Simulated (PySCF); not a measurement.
## P2H4 (charge +1): geometry relaxation (part 2 of 2)

Continued. System: P2H4, charge +1, multiplicity 2. Method: HF/6-31G*, UHF (PySCF 2.14.0). The atoms were displaced at random from an optimised geometry. The geometry is that of the parent species in another charge or spin state.

Geometry of the input (Å):
```
P  0.3832  -1.0423  -0.0649
P  -0.3411  1.0361  0.1115
H  -0.5060  -1.5116  0.9559
H  -0.5601  -1.4184  -1.1082
H  0.4855  1.5165  -0.9313
H  0.5685  1.3808  1.0886
```

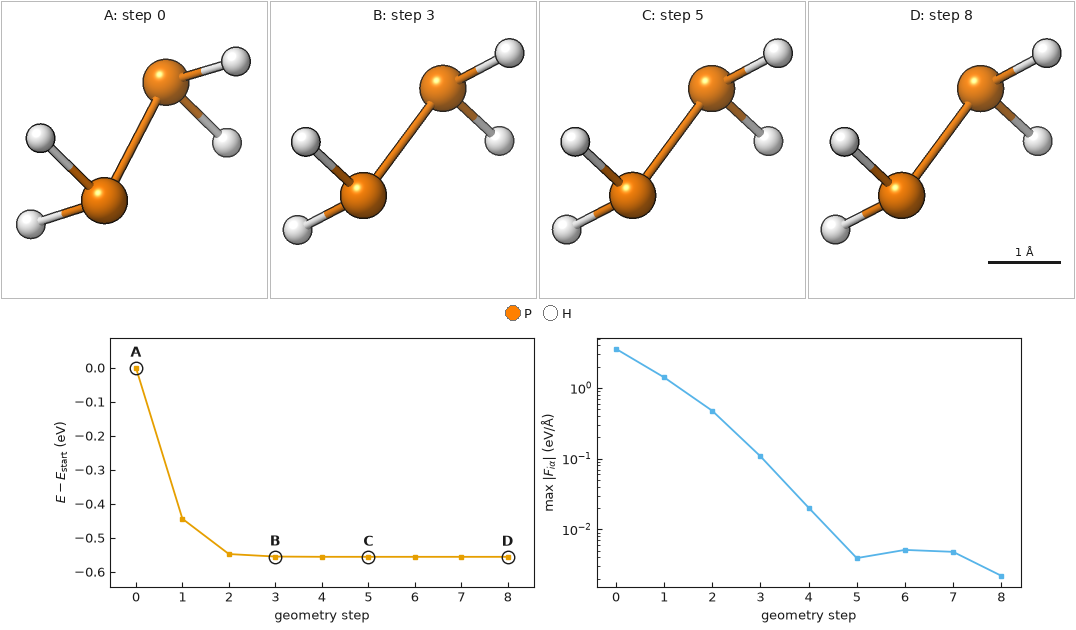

Fig. 1: Frames of the relaxation (ball-and-stick view, seen at a tilt) above the curves, on which the letters mark them (steps are counted from 0).

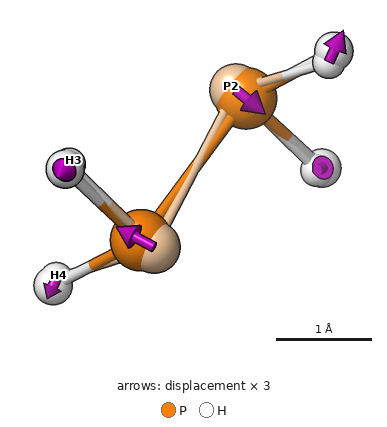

Fig. 2: Start (faint) and end (solid) with the displacements as pink arrows, magnified 3 times (ball-and-stick view, seen at a tilt). The two geometries are laid on each other by the best rigid fit. The largest move after the best rigid fit is that of P1, 0.16 Å. Largest moves by element: P 0.16 Å, H 0.13 Å. Among the contacts that change: P1–H4 1.456 → 1.390 Å, P1–P2 2.208 → 2.165 Å, P1–H3 1.433 → 1.390 Å, P2–H5 1.415 → 1.390 Å. Among the angles that change: P2–P1–H3 92.7° → 103.7°, H3–P1–H4 91.4° → 102.1°, P1–P2–H5 94.0° → 104.4°. Over 8 geometry steps the energy falls by 0.556 eV. Largest force component: 3.6 eV/Å at the start, 0.0022 eV/Å at the end. (Atoms are counted from 1 in the order of the input.)

```
Step    8 : Displace = 5.748e-04/7.002e-04 (rms/max) Trust = 3.000e-01 (=) Grad = 2.268e-05/4.599e-05 (rms/max) E (change) = -683.4593371980 (-5.806e-08) Quality = 1.372
Hessian Eigenvalues: 5.76555e-03 5.00000e-02 5.00000e-02 ... 2.36020e-01 2.50878e-01 2.92171e-01
Converged! =D

converged: True
P           0.22294888       -1.06949298       -0.06671270
P          -0.20395011        1.04733414        0.08261053
H          -0.46870115       -1.62150287        1.00571161
H          -0.54150990       -1.48437948       -1.15144886
H           0.47464603        1.61373833       -0.99010562
H           0.54639491        1.47538188        1.17154458

WARN: HOMO -0.19668452139041 >= LUMO -0.19668452139041

converged SCF energy = -683.459337198044  <S^2> = 0.80231265  2S+1 = 2.0516458
total energy: -683.45933720 hartree
Mode                                 0                   1                   2
Irrep
Freq [cm^-1]                      130.5751            303.4882            473.2772
Reduced mass [au]                   1.0708              1.0311             12.5385
Force const [Dyne/A]                0.0108              0.0560              1.6547
Char temp [K]                     187.8685            436.6519            680.9405
Normal mode                   x     y     z       x     y     z       x     y     z
       0   P                -0.02  0.02  0.00    0.00 -0.00  0.02    0.02 -0.12 -0.01
       1   P                -0.02  0.02  0.00    0.00 -0.00  0.02   -0.02  0.12  0.01
       2   H                 0.33 -0.35  0.03   -0.35 -0.17 -0.30   -0.03 -0.11 -0.03
       3   H                 0.33 -0.34 -0.09    0.33  0.21 -0.30   -0.02 -0.11  0.02
       4   H                 0.34 -0.34  0.03   -0.36 -0.17 -0.30    0.04  0.09  0.03
       5   H                 0.34 -0.34 -0.09    0.34  0.21 -0.30    0.04  0.10 -0.02
Mode                                 3                   4                   5
Irrep
Freq [cm^-1]                      649.5633            894.0174            904.3689
Reduced mass [au]                   1.0082              1.1282              1.0948
Force const [Dyne/A]                0.2506              0.5313              0.5276
Char temp [K]                     934.5770           1286.2920           1301.1854
Normal mode                   x     y     z       x     y     z       x     y     z
       0   P                 0.00 -0.00  0.00    0.04 -0.00 -0.00   -0.00  0.00 -0.04
       1   P                 0.00 -0.00  0.00   -0.04  0.00  0.00    0.00 -0.00  0.04
       2   H                 0.25 -0.42 -0.05   -0.34  0.32 -0.07   -0.14  0.45  0.10
       3   H                -0.25  0.42  0.02   -0.33  0.31  0.13    0.15 -0.46  0.03
       4   H                 0.26 -0.43 -0.06    0.34 -0.31  0.07    0.14 -0.44 -0.10
       5   H                -0.26  0.43  0.01    0.34 -0.30 -0.13   -0.14  0.45 -0.04
Mode                                 6                   7                   8
Irrep
Freq [cm^-1]                     1173.0224           1201.6032           2690.3163
Reduced mass [au]                   1.0465              1.0527              1.0319
Force const [Dyne/A]                0.8484              0.8955              4.4006
Char temp [K]                    1687.7180           1728.8394           3870.7661
Normal mode                   x     y     z       x     y     z       x     y     z
       0   P                -0.02 -0.02 -0.00    0.01  0.03  0.00    0.02  0.02  0.00
       1   P                -0.02 -0.02 -0.00   -0.00 -0.03 -0.00   -0.01 -0.01 -0.00
       2   H                 0.25  0.26  0.31   -0.23 -0.31 -0.32   -0.32 -0.26  0.51
       3   H                 0.23  0.29 -0.29   -0.21 -0.35  0.29   -0.35 -0.20 -0.52
       4   H                 0.26  0.28  0.33    0.21  0.30  0.30    0.11  0.09 -0.18
       5   H                 0.24  0.32 -0.30    0.19  0.34 -0.27    0.12  0.07  0.18
Mode                                 9                  10                  11
Irrep
Freq [cm^-1]                     2694.1417           2710.8429           2718.8965
Reduced mass [au]                   1.0318              1.0471              1.0464
Force const [Dyne/A]                4.4127              4.5338              4.5575
Char temp [K]                    3876.2701           3900.2993           3911.8868
Normal mode                   x     y     z       x     y     z       x     y     z
       0   P                -0.01 -0.01 -0.00    0.00 -0.00  0.03   -0.00  0.00 -0.02
       1   P                -0.02 -0.02 -0.00   -0.00  0.00 -0.02   -0.00  0.00 -0.03
       2   H                 0.11  0.09 -0.18    0.30  0.23 -0.46   -0.17 -0.14  0.27
       3   H                 0.12  0.07  0.18   -0.33 -0.18 -0.47    0.19  0.11  0.27
       4   H                 0.31  0.27 -0.51   -0.17 -0.14  0.27   -0.29 -0.24  0.46
       5   H                 0.34  0.21  0.52    0.19  0.10  0.27    0.32  0.18  0.47
temperature 298.1500 [K]
pressure 101325.00 [Pa]
Rotational constants [GHz] 71.56832 6.06682 5.89776
Symmetry number 1
Zero-point energy (ZPE) 0.03769 [Eh]   98955.771 [J/mol]
                           tot       elec      trans        rot        vib
Entropy [J/mol/K]       284.574      5.763    160.994     93.536     24.280
Cv [J/mol/K]             55.320      0.000     12.472     12.472     30.377
Cp [J/mol/K]             63.635      0.000     20.786     12.472     30.377
Internal energy [J/mol]                      3718.434   3718.434 103200.183
Internal energy [Eh]   -683.41720  -683.45934
Enthalpy [J/mol]                             6197.391   3718.434 103200.183
Enthalpy [Eh]          -683.41625
Gibbs free energy [J/mol]                  -41802.978 -24169.322  95960.981
Gibbs free energy [Eh] -683.44857
```

Trajectory as extended XYZ (Å, eV, eV/Å), 9 frames, from step=0 to step=8
```
6
Properties=species:S:1:pos:R:3:forces:R:3 step=0 energy=-18597.32032
P     0.3832   -1.0423   -0.0649   -3.5718  -0.4784  -0.1783
P    -0.3411    1.0361    0.1115    2.1837  -0.2074  -0.8977
H    -0.5060   -1.5116    0.9559    1.1412  -0.3022  -0.3035
H    -0.5601   -1.4184   -1.1082    1.3836  -0.0397   0.5692
H     0.4855    1.5165   -0.9313   -0.8560   0.4164   0.1075
H     0.5685    1.3808    1.0886   -0.2806   0.6113   0.7028
6
Properties=species:S:1:pos:R:3:forces:R:3 step=1 energy=-18597.76418
P     0.2878   -1.0833   -0.0627   -1.4117  -0.0374  -0.0636
P    -0.2598    1.0648    0.0960    1.0300  -0.1860  -0.2375
H    -0.5110   -1.6384    0.9524    0.5077   0.1111   0.0376
H    -0.5587   -1.5122   -1.1086    0.5706   0.1924   0.0695
H     0.4901    1.6315   -0.9427   -0.4099  -0.0696  -0.0693
H     0.5815    1.4987    1.1172   -0.2867  -0.0105   0.2633
6
Properties=species:S:1:pos:R:3:forces:R:3 step=2 energy=-18597.86783
P     0.2305   -1.0869   -0.0635    0.0287   0.4751   0.1108
P    -0.2117    1.0588    0.0874    0.1733  -0.3481   0.0598
H    -0.4823   -1.6324    0.9935   -0.0297  -0.0527   0.0965
H    -0.5351   -1.4853   -1.1434   -0.1042  -0.0810  -0.1878
H     0.4686    1.6178   -0.9867   -0.0013   0.0219  -0.0440
H     0.5599    1.4890    1.1644   -0.0669  -0.0152  -0.0354
6
Properties=species:S:1:pos:R:3:forces:R:3 step=3 energy=-18597.87522
P     0.2233   -1.0756   -0.0627   -0.0370   0.0892  -0.0390
P    -0.2018    1.0507    0.0867   -0.0023  -0.1079  -0.0109
H    -0.4758   -1.6297    1.0047    0.0008   0.0156  -0.0164
H    -0.5377   -1.4852   -1.1555    0.0281   0.0240   0.0631
H     0.4691    1.6156   -0.9917    0.0064  -0.0093   0.0037
H     0.5528    1.4854    1.1701    0.0040  -0.0116  -0.0005
6
Properties=species:S:1:pos:R:3:forces:R:3 step=4 energy=-18597.87595
P     0.2232   -1.0702   -0.0640    0.0203  -0.0065   0.0086
P    -0.2021    1.0458    0.0852   -0.0149   0.0127  -0.0044
H    -0.4733   -1.6240    1.0042   -0.0015   0.0021   0.0030
H    -0.5374   -1.4805   -1.1523   -0.0124  -0.0057  -0.0127
H     0.4696    1.6113   -0.9922    0.0042  -0.0006   0.0026
H     0.5500    1.4787    1.1707    0.0043  -0.0019   0.0028
6
Properties=species:S:1:pos:R:3:forces:R:3 step=5 energy=-18597.87599
P     0.2238   -1.0704   -0.0645   -0.0003  -0.0001  -0.0039
P    -0.2029    1.0463    0.0848   -0.0020   0.0019  -0.0007
H    -0.4726   -1.6232    1.0044    0.0006   0.0000   0.0022
H    -0.5385   -1.4815   -1.1523    0.0000  -0.0013   0.0015
H     0.4706    1.6118   -0.9915    0.0021   0.0009   0.0009
H     0.5495    1.4781    1.1707   -0.0004  -0.0014   0.0001
6
Properties=species:S:1:pos:R:3:forces:R:3 step=6 energy=-18597.87600
P     0.2237   -1.0703   -0.0652   -0.0051   0.0008  -0.0024
P    -0.2033    1.0466    0.0841    0.0011  -0.0003  -0.0016
H    -0.4715   -1.6226    1.0048    0.0022   0.0001   0.0000
H    -0.5395   -1.4825   -1.1520    0.0019  -0.0004   0.0026
H     0.4718    1.6125   -0.9910    0.0006   0.0005   0.0009
H     0.5486    1.4773    1.1709   -0.0007  -0.0007   0.0005
6
Properties=species:S:1:pos:R:3:forces:R:3 step=7 energy=-18597.87601
P     0.2233   -1.0698   -0.0664   -0.0048   0.0012  -0.0017
P    -0.2038    1.0471    0.0829    0.0013  -0.0008  -0.0002
H    -0.4693   -1.6216    1.0055    0.0013  -0.0006   0.0000
H    -0.5412   -1.4840   -1.1515    0.0024   0.0004   0.0019
H     0.4740    1.6136   -0.9902    0.0000  -0.0001  -0.0001
H     0.5468    1.4758    1.1714   -0.0002  -0.0001   0.0001
6
Properties=species:S:1:pos:R:3:forces:R:3 step=8 energy=-18597.87601
P     0.2229   -1.0695   -0.0667   -0.0022   0.0008   0.0004
P    -0.2039    1.0473    0.0826   -0.0003   0.0000   0.0001
H    -0.4687   -1.6215    1.0057    0.0009  -0.0003  -0.0005
H    -0.5415   -1.4844   -1.1514    0.0010   0.0000   0.0002
H     0.4746    1.6137   -0.9901    0.0002  -0.0004   0.0000
H     0.5464    1.4754    1.1715    0.0004  -0.0001  -0.0001
```

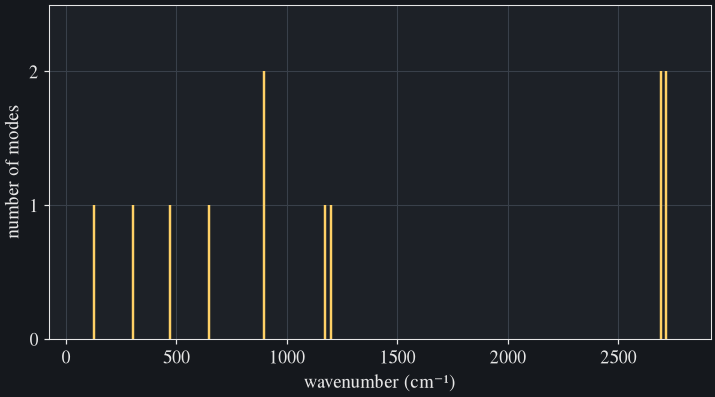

Fig. 3: Harmonic vibrational wavenumbers from the force constants; neighbouring modes closer than 12 cm⁻¹ are counted in one stick. 12 modes from 131 to 2719 cm⁻¹, none imaginary.

Key numbers

- outcome: converged
- total energy: −683.459337 hartree
- basis functions: 44
- ⟨S²⟩: 0.802
- zero-point energy: 0.037690 hartree
- wavenumbers, lowest and highest: 131 and 2719 cm⁻¹
- wall time: 23 s
- peak memory: 0.14 GiB

Notes

Also noted for this run: dipole of an ion depends on the origin; symmetry number missed.

Hardware used: one thread of Intel Xeon 6975P-C (Granite Rapids). The host was shared with other jobs.
